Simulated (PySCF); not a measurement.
# C₈H₁₂: circular dichroism and optical rotation, excited states, first hyperpolarisability

Aim: compute the circular dichroism and optical rotation, excited states, first hyperpolarisability of C₈H₁₂ (`C1=C\CC/C=C\CC/1`).

Programs: PySCF 2.14.0, with routines of our own; each step states its level. All values are computed. Atoms count from 0.

## 1. The starting structure

20 atoms, charge 0, multiplicity 1; geometry from: GFN2-xTB.

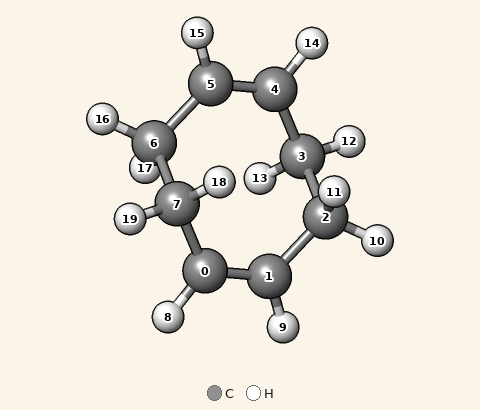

The starting geometry (carbon grey, hydrogen white).

## 2. Optimising the geometry at PBE0-D3(BJ)/def2-SVP

Job settings and geometry (Å):

```
{"job": {"xc": "PBE0", "basis": "def2-SVP", "d3": "d3bj", "grid": 2, "kind": "geom"}, "charge": 0, "multiplicity": 1}
C      0.759485     1.457936    -0.834943
C     -0.537395     1.643618    -0.640565
C     -1.367930     0.954030     0.400265
C     -1.632556    -0.527491     0.038046
C     -0.764043    -1.457218     0.831361
C      0.534491    -1.639510     0.645462
C      1.369184    -0.955647    -0.396168
C      1.632474     0.528892    -0.044954
H      1.248682     1.990250    -1.640555
H     -1.072720     2.322253    -1.291983
H     -2.319290     1.478418     0.499265
H     -0.863008     0.992760     1.368983
H     -2.678997    -0.766974     0.231070
H     -1.450807    -0.665217    -1.030813
H     -1.256949    -1.988689     1.634917
H      1.066871    -2.314655     1.302697
H      2.321960    -1.479311    -0.486140
H      0.869774    -1.004039    -1.367339
H      1.457961     0.673202     1.024412
H      2.677664     0.768070    -0.246055
```

Started as:

```
> OMP_NUM_THREADS=1 python excited_run.py task.json out
```

This one command runs all jobs of the session in turn.

Log:

```text
step   0  E = -311.43908234  max force = 0.011928
step   1  E = -311.44161028  max force = 0.001809
step   2  E = -311.44165690  max force = 0.000347
step   3  E = -311.44167700  max force = 0.000559
step   4  E = -311.44170740  max force = 0.000984
step   5  E = -311.44171449  max force = 0.000743
step   6  E = -311.44171816  max force = 0.000226
optimisation converged
```

Wall time 98 s (1 thread of Arm Neoverse V1, shared host); peak memory 0.78 GiB.

Step by step:

```csv
step,energy from step 0 (eV),largest force component (eV/Å)
0,0.0000,0.6134
1,-0.0688,0.0930
2,-0.0701,0.0178
3,-0.0706,0.0287
4,-0.0714,0.0506
5,-0.0716,0.0382
6,-0.0717,0.0116
```

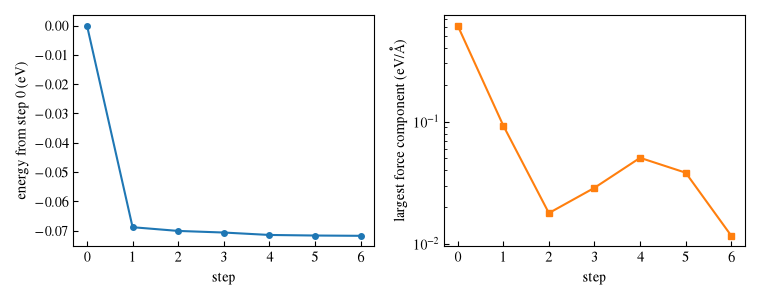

Energy and largest force along the relaxation.

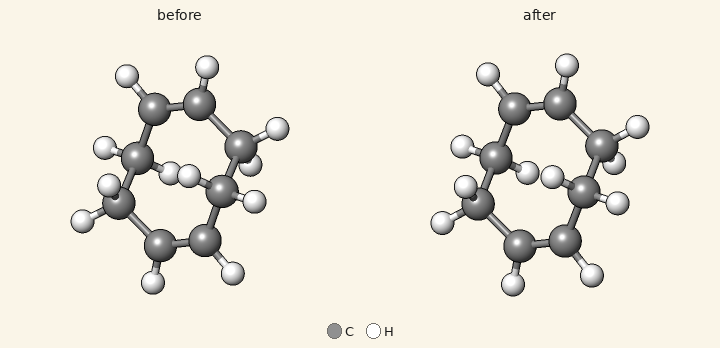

Before and after, at one scale.

Distances of close pairs at the start and the end, largest changes first:

```csv
bond,before (Å),after (Å),change (Å)
C4–H14,1.082,1.096,+0.014
C5–H15,1.082,1.096,+0.014
C1–H9,1.082,1.096,+0.014
C0–H8,1.082,1.096,+0.014
C4–C5,1.324,1.338,+0.014
C0–C1,1.324,1.338,+0.013
C3–H13,1.093,1.104,+0.011
C7–H18,1.093,1.104,+0.011
```

The next job starts from the end point, and lists it.

```csv
at the end point,value
point group (found at 0.08 Å tolerance),C2h
"rotational constants (GHz, main isotopes)","2.545, 2.340, 1.350"
dipole moment (D),0.00
```

## 3. Circular dichroism and optical rotation: TDDFT CAM-B3LYP/aug-cc-pVDZ

Job settings and geometry (Å):

```
{"job": {"kind": "ecd", "xc": "CAM-B3LYP", "basis": "aug-cc-pVDZ", "nstates": 12}, "charge": 0, "multiplicity": 1}
C      0.741324     1.467584    -0.819738
C     -0.569889     1.652439    -0.628316
C     -1.437308     0.957760     0.384688
C     -1.694138    -0.538999     0.075624
C     -0.801385    -1.482795     0.832787
C      0.509798    -1.668073     0.641578
C      1.376855    -0.973226    -0.371618
C      1.633810     0.523600    -0.062476
H      1.214400     2.038258    -1.627191
H     -1.076415     2.361630    -1.293046
H     -2.402217     1.483998     0.436621
H     -0.989687     1.038647     1.390588
H     -2.740303    -0.780587     0.316087
H     -1.584751    -0.698704    -1.011237
H     -1.274447    -2.053387     1.640285
H      1.016372    -2.377223     1.306341
H      2.341778    -1.499404    -0.423775
H      0.929052    -1.053953    -1.377452
H      1.524534     0.683239     1.024405
H      2.679992     0.765008    -0.303031
```

With the program's defaults for keys left out, this is: TDDFT CAM-B3LYP/aug-cc-pVDZ circular dichroism and optical rotation, one conformer, gas phase.

Log:

```text
coarse grid: 16128 points
cycle   1  E = -311.8032923702  dE =  1.169e+00  |g| = 3.164e-01  |ddm| = 1.971e+01
cycle   2  E = -311.8189510440  dE = -1.566e-02  |g| = 2.453e-01  |ddm| = 2.775e+00
cycle   3  E = -311.8348901600  dE = -1.594e-02  |g| = 4.160e-02  |ddm| = 9.734e-01
cycle   4  E = -311.8353767974  dE = -4.866e-04  |g| = 1.013e-02  |ddm| = 2.195e-01
cycle   5  E = -311.8354038245  dE = -2.703e-05  |g| = 2.744e-03  |ddm| = 7.311e-02
cycle   6  E = -311.8354057462  dE = -1.922e-06  |g| = 6.132e-04  |ddm| = 1.351e-02
final grid: 154128 points
cycle   7  E = -311.8636264562  dE = -3.568e-05  |g| = 3.702e-03  |ddm| = 3.860e-01
cycle   8  E = -311.8636275335  dE = -1.077e-06  |g| = 3.276e-03  |ddm| = 4.556e-02
cycle   9  E = -311.8636303749  dE = -2.841e-06  |g| = 3.169e-04  |ddm| = 1.344e-02
cycle  10  E = -311.8636304018  dE = -2.686e-08  |g| = 1.012e-04  |ddm| = 2.276e-03
cycle  11  E = -311.8636304044  dE = -2.657e-09  |g| = 4.397e-05  |ddm| = 8.221e-04
cycle  12  E = -311.8636304049  dE = -4.879e-10  |g| = 6.992e-06  |ddm| = 1.549e-04
converged SCF energy = -311.8636304049

Singlet excitations and rotatory strengths (1e-40 esu^2 cm^2)
state   eV       nm     f(len)   f(vel)    R(len)    R(vel)   main configurations
  1   5.9880   207.1  0.00000  0.00000     0.024     0.024   H->L 0.81, H-1->L+2 0.11
  2   6.1171   202.7  0.00000  0.00000     0.136     0.136   H->L+4 0.55, H->L+9 0.21, H->L+6 0.18
  3   6.1754   200.8  0.04651  0.04571    -0.147    -0.145   H->L+2 0.57, H-1->L 0.33
  4   6.4559   192.0  0.10584  0.10201    -0.049    -0.049   H->L+1 0.82, H->L+8 0.09
  5   6.5429   189.5  0.03589  0.03427    -0.012    -0.012   H->L+3 0.83
  6   6.8274   181.6  0.00000  0.00000     0.001     0.001   H-1->L+2 0.30, H->L+5 0.26, H->L+7 0.21
  7   6.8687   180.5  0.00000  0.00000    -0.013    -0.014   H-1->L+1 0.60, H->L+6 0.12, H->L+4 0.11
  8   6.9985   177.2  0.02939  0.02897    -0.107    -0.106   H->L+8 0.70, H->L+1 0.09
  9   7.0009   177.1  0.00979  0.01046     0.012     0.012   H-1->L 0.56, H->L+2 0.25, H->L+3 0.10
 10   7.0933   174.8  0.00000  0.00000    -0.303    -0.301   H->L+7 0.58, H-1->L+3 0.26
 11   7.1248   174.0  0.43565  0.42791     0.363     0.360   H-1->L+4 0.59, H-1->L+6 0.14, H-1->L+9 0.11
 12   7.1387   173.7  0.00000  0.00000     0.229     0.227   H-1->L+3 0.51, H->L+5 0.13, H->L+7 0.12

Specific rotation (deg / (dm g/mL))
    nm     length   length(OI)   velocity    alpha(len)  alpha(vel)
  633.0       0.06       0.06       0.07       96.302     94.789
  589.3       0.07       0.07       0.08       96.716     95.196
  546.0       0.08       0.08       0.10       97.239     95.709
  436.0       0.14       0.14       0.17       99.451     97.881
  405.0       0.17       0.17       0.21      100.486     98.898
  365.0       0.23       0.23       0.28      102.335    100.712
  355.0       0.25       0.25       0.30      102.926    101.292
```

Wall time 2.7 min (1 thread of Arm Neoverse V1, shared host); peak memory 1.3 GiB.

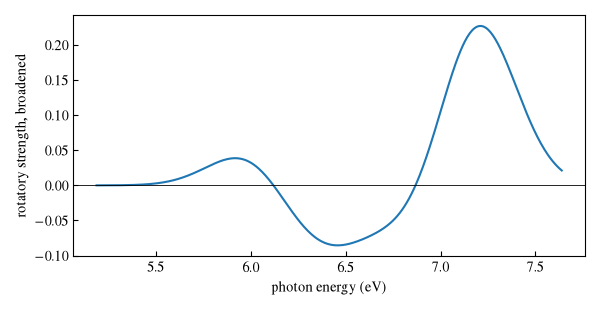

Circular dichroism: velocity-form rotatory strengths under Gaussians of 0.3 eV half-width at 1/e.

## 4. Excited states: TDA CAM-B3LYP/def2-TZVP

Settings changed since step 3:

```diff
@@ -1,2 +1,2 @@
-{"job": {"kind": "ecd", "xc": "CAM-B3LYP", "basis": "aug-cc-pVDZ", "nstates": 12}, "charge": 0, "multiplicity": 1}
+{"job": {"kind": "states", "xc": "CAM-B3LYP", "basis": "def2-TZVP", "tda": true, "soc": true, "nstates": 6, "ntriplets": 5, "nquad": 4}, "charge": 0, "multiplicity": 1}
 C      0.741324     1.467584    -0.819738
```

With the program's defaults for keys left out, this is: TDA CAM-B3LYP/def2-TZVP excited states, vertical, gas phase, spin-orbit mean-field couplings.

Log:

```text
coarse grid: 16128 points
cycle   1  E = -311.9206786651  dE =  1.114e+00  |g| = 3.518e-01  |ddm| = 3.281e+00
cycle   2  E = -311.9371829258  dE = -1.650e-02  |g| = 2.737e-01  |ddm| = 5.728e-01
cycle   3  E = -311.9559787348  dE = -1.880e-02  |g| = 4.637e-02  |ddm| = 3.515e-01
cycle   4  E = -311.9565447268  dE = -5.660e-04  |g| = 1.143e-02  |ddm| = 5.303e-02
cycle   5  E = -311.9565762673  dE = -3.154e-05  |g| = 3.102e-03  |ddm| = 1.700e-02
cycle   6  E = -311.9565785259  dE = -2.259e-06  |g| = 8.674e-04  |ddm| = 3.624e-03
final grid: 154128 points
cycle   7  E = -311.9487413967  dE = -6.721e-05  |g| = 4.413e-03  |ddm| = 9.525e-02
cycle   8  E = -311.9487430143  dE = -1.618e-06  |g| = 3.563e-03  |ddm| = 1.208e-02
cycle   9  E = -311.9487461515  dE = -3.137e-06  |g| = 4.808e-04  |ddm| = 3.519e-03
cycle  10  E = -311.9487462084  dE = -5.684e-08  |g| = 1.321e-04  |ddm| = 9.313e-04
cycle  11  E = -311.9487462125  dE = -4.124e-09  |g| = 4.514e-05  |ddm| = 2.635e-04
cycle  12  E = -311.9487462130  dE = -4.867e-10  |g| = 9.906e-06  |ddm| = 4.078e-05
converged SCF energy = -311.9487462130

Singlet excitations
state   eV       nm        f     d(h-e)  d(exc)  Lambda  PR(NTO)  |dmu|/D   mu/D   main configurations
  1   6.3803   194.3   0.00000   0.000   3.121   0.793   1.047    0.001    0.001   H->L 0.96
  2   6.9499   178.4   0.03794   0.003   3.706   0.819   1.816    0.010    0.010   H->L+1 0.66, H-1->L 0.32
  3   7.0321   176.3   0.00000   0.003   3.489   0.421   1.320    0.010    0.010   H->L+2 0.83, H-1->L+3 0.13
  4   7.2945   170.0   0.01803   0.001   3.166   0.389   2.135    0.004    0.004   H-1->L+2 0.49, H->L+3 0.42
  5   7.4326   166.8   0.00000   0.001   3.324   0.757   1.074                     H-1->L+1 0.95
  6   7.5899   163.4   0.01013   0.000   2.795   0.568   1.525                     H-2->L 0.79, H-4->L+1 0.09

Triplet excitations (Tamm-Dancoff)
state   eV     d(h-e)  d(exc)  Lambda  PR(NTO)   main configurations
  1   4.0950   0.000   2.195   0.766   1.845   H->L 0.62, H-1->L+1 0.30
  2   4.1613   0.000   2.143   0.805   2.012   H-1->L 0.49, H->L+1 0.42
  3   6.8725   0.058   3.408   0.423   1.390   H->L+2 0.80, H-1->L+3 0.14
  4   6.8759   0.058   3.685   0.821   2.003   H->L+1 0.52, H-1->L 0.44
  5   6.9801   0.002   3.639   0.769   1.884   H-1->L+1 0.61, H->L 0.34
S1 - T1 = 2.2854 eV

Spin-orbit couplings |<S|Hso|T>| (cm-1)
             T1       T2       T3       T4       T5
S0        0.544    0.000    6.262    0.394    3.067
S1        0.256    0.001    1.867    0.116    0.375
S2        0.005    0.783    0.017    0.269    0.003
S3        1.893    0.001    0.015    0.002    0.556
S4        0.000    2.256    0.019    0.293    0.001
S5        0.240    0.002    0.931    0.058    0.192
S6        0.002    0.731    0.215    3.493    0.001
T1 sublevels (cm-1): 0.000 0.000 0.000   radiative rates (1/s): 2.05e-09 1.72e-08 1.03e-06
```

Run time: 95 s. Hardware: 1 thread of Arm Neoverse V1, shared host; peak memory 1.4 GiB.

From this job:

```csv
quantity,value
S1 less T1,2.29 eV
```

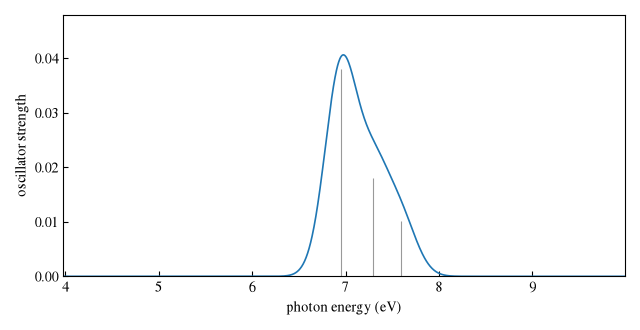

Absorption lines of the singlets. Lines are broadened to a width of 0.40 eV (Gaussian).

## 5. Excited states: TDDFT CAM-B3LYP/aug-cc-pVDZ

Settings changed since step 4:

```diff
@@ -1,2 +1,2 @@
-{"job": {"kind": "states", "xc": "CAM-B3LYP", "basis": "def2-TZVP", "tda": true, "soc": true, "nstates": 6, "ntriplets": 5, "nquad": 4}, "charge": 0, "multiplicity": 1}
+{"job": {"kind": "states", "xc": "CAM-B3LYP", "basis": "aug-cc-pVDZ", "tpa": true, "nstates": 8, "nquad": 6, "ntriplets": 0}, "charge": 0, "multiplicity": 1}
 C      0.741324     1.467584    -0.819738
```

Method: TDDFT CAM-B3LYP/aug-cc-pVDZ excited states, vertical, gas phase, two-photon moments by quadratic response.

Log:

```text
coarse grid: 16128 points
cycle   1  E = -311.8032923702  dE =  1.169e+00  |g| = 3.164e-01  |ddm| = 1.971e+01
cycle   2  E = -311.8189510440  dE = -1.566e-02  |g| = 2.453e-01  |ddm| = 2.775e+00
cycle   3  E = -311.8348901600  dE = -1.594e-02  |g| = 4.160e-02  |ddm| = 9.734e-01
cycle   4  E = -311.8353767974  dE = -4.866e-04  |g| = 1.013e-02  |ddm| = 2.195e-01
cycle   5  E = -311.8354038245  dE = -2.703e-05  |g| = 2.744e-03  |ddm| = 7.311e-02
cycle   6  E = -311.8354057462  dE = -1.922e-06  |g| = 6.132e-04  |ddm| = 1.351e-02
final grid: 154128 points
cycle   7  E = -311.8636264562  dE = -3.568e-05  |g| = 3.702e-03  |ddm| = 3.860e-01
cycle   8  E = -311.8636275335  dE = -1.077e-06  |g| = 3.276e-03  |ddm| = 4.556e-02
cycle   9  E = -311.8636303749  dE = -2.841e-06  |g| = 3.169e-04  |ddm| = 1.344e-02
cycle  10  E = -311.8636304018  dE = -2.686e-08  |g| = 1.012e-04  |ddm| = 2.276e-03
cycle  11  E = -311.8636304044  dE = -2.657e-09  |g| = 4.397e-05  |ddm| = 8.221e-04
cycle  12  E = -311.8636304049  dE = -4.879e-10  |g| = 6.992e-06  |ddm| = 1.549e-04
converged SCF energy = -311.8636304049

Singlet excitations
state   eV       nm        f     d(h-e)  d(exc)  Lambda  PR(NTO)  |dmu|/D   mu/D   delta(TPA)   sigma/GM   main configurations
  1   5.9880   207.1   0.00000   0.001   4.367   0.273   1.316    0.002    0.002      259.89      3.414   H->L 0.81, H-1->L+2 0.11
  2   6.1173   202.7   0.00000   0.000   3.139   0.506   1.139    0.000    0.000       10.81      0.148   H->L+4 0.55, H->L+9 0.21, H->L+6 0.18
  3   6.1754   200.8   0.04651   0.000   4.137   0.237   1.902    0.001    0.001        0.00      0.000   H->L+2 0.57, H-1->L 0.33
  4   6.4559   192.0   0.10580   0.000   4.764   0.319   1.128    0.001    0.002        0.00      0.000   H->L+1 0.82, H->L+8 0.09
  5   6.5430   189.5   0.03590   0.000   4.564   0.257   1.162    0.002    0.001        0.00      0.000   H->L+3 0.83
  6   6.8274   181.6   0.00000   0.000   4.477   0.226   1.980    0.001    0.001      209.44      3.577   H-1->L+2 0.30, H->L+5 0.26, H->L+7 0.21
  7   6.8688   180.5   0.00000   0.001   4.513   0.320   1.670                                            H-1->L+1 0.60, H->L+6 0.12, H->L+4 0.11
  8   6.9986   177.2   0.02923   0.002   4.350   0.590   1.431                                            H->L+8 0.70, H->L+1 0.09
```

It took 1.8 min on 1 thread of Arm Neoverse V1, shared host; peak memory 1.2 GiB.

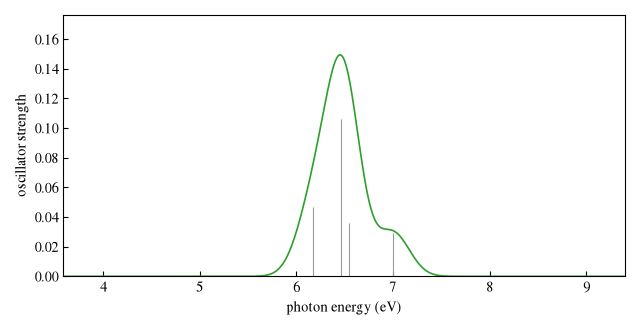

Absorption lines of the singlets. Lines are broadened to a width of 0.40 eV (Gaussian).

## 6. First hyperpolarisability: quadratic response CAM-B3LYP/aug-cc-pVDZ

Settings changed since step 5:

```diff
@@ -1,2 +1,2 @@
-{"job": {"kind": "states", "xc": "CAM-B3LYP", "basis": "aug-cc-pVDZ", "tpa": true, "nstates": 8, "nquad": 6, "ntriplets": 0}, "charge": 0, "multiplicity": 1}
+{"job": {"kind": "beta", "xc": "CAM-B3LYP", "basis": "aug-cc-pVDZ"}, "charge": 0, "multiplicity": 1}
 C      0.741324     1.467584    -0.819738
```

Method: quadratic response CAM-B3LYP/aug-cc-pVDZ first hyperpolarisability, Taylor convention, gas phase.

Log:

```text
coarse grid: 16128 points
cycle   1  E = -311.8032923702  dE =  1.169e+00  |g| = 3.164e-01  |ddm| = 1.971e+01
cycle   2  E = -311.8189510440  dE = -1.566e-02  |g| = 2.453e-01  |ddm| = 2.775e+00
cycle   3  E = -311.8348901600  dE = -1.594e-02  |g| = 4.160e-02  |ddm| = 9.734e-01
cycle   4  E = -311.8353767974  dE = -4.866e-04  |g| = 1.013e-02  |ddm| = 2.195e-01
cycle   5  E = -311.8354038245  dE = -2.703e-05  |g| = 2.744e-03  |ddm| = 7.311e-02
cycle   6  E = -311.8354057462  dE = -1.922e-06  |g| = 6.132e-04  |ddm| = 1.351e-02
final grid: 154128 points
cycle   7  E = -311.8636264562  dE = -3.568e-05  |g| = 3.702e-03  |ddm| = 3.860e-01
cycle   8  E = -311.8636275335  dE = -1.077e-06  |g| = 3.276e-03  |ddm| = 4.556e-02
cycle   9  E = -311.8636303749  dE = -2.841e-06  |g| = 3.169e-04  |ddm| = 1.344e-02
cycle  10  E = -311.8636304018  dE = -2.686e-08  |g| = 1.012e-04  |ddm| = 2.276e-03
cycle  11  E = -311.8636304044  dE = -2.657e-09  |g| = 4.397e-05  |ddm| = 8.221e-04
cycle  12  E = -311.8636304049  dE = -4.879e-10  |g| = 6.992e-06  |ddm| = 1.549e-04
converged SCF energy = -311.8636304049

Lowest singlets (eV, f): 5.9880 0.0000  6.1173 0.0000  6.1754 0.0465

First hyperpolarisability (au)
process     nm      |vector|   parallel      HRS      DR
static         -        0.03       None       0.02    None
shg       1907.0        0.03       None       0.02    None
eope      1907.0        0.03       None          -       -
shg       1064.0        0.04       None       0.02    None
eope      1064.0        0.03       None          -       -
```

Run time: 80 s. Hardware: 1 thread of Arm Neoverse V1, shared host; peak memory 1.2 GiB.

## 7. Results

| quantity | value |
| --- | --- |
| point group | C2h |
| rotational constants (main isotopes) | 2.55, 2.34, 1.35 GHz |
| state of largest rotatory strength (velocity form) among 12 (step 3, TDDFT CAM-B3LYP/aug-cc-pVDZ) | 7.12 eV, R = +0.4 (velocity), +0.4 (length) ·10⁻⁴⁰ esu² cm² |
| specific rotation at 633.0 nm (step 3, TDDFT CAM-B3LYP/aug-cc-pVDZ) | 0.1 (velocity), 0.1 (length) |
| S1 less T1 (step 4, TDA CAM-B3LYP/def2-TZVP) | 2.29 eV |
| β vector (step 6, quadratic response CAM-B3LYP/aug-cc-pVDZ) | static 0, SHG 1907.0 nm 0, SHG 1064.0 nm 0 au |

Over 6 steps the energy fell by 0.072 eV; of the close pairs, C4–H14 changed most, 1.082 to 1.096 Å. No frequency check was run at this level, so the end point may be a saddle. The geometry is achiral, so these rotations and rotatory strengths are numerical residue. In step 4, the number of triplets below S1 is 2, and the largest singlet-triplet spin-orbit coupling is S0–T3, 6.26 cm⁻¹.
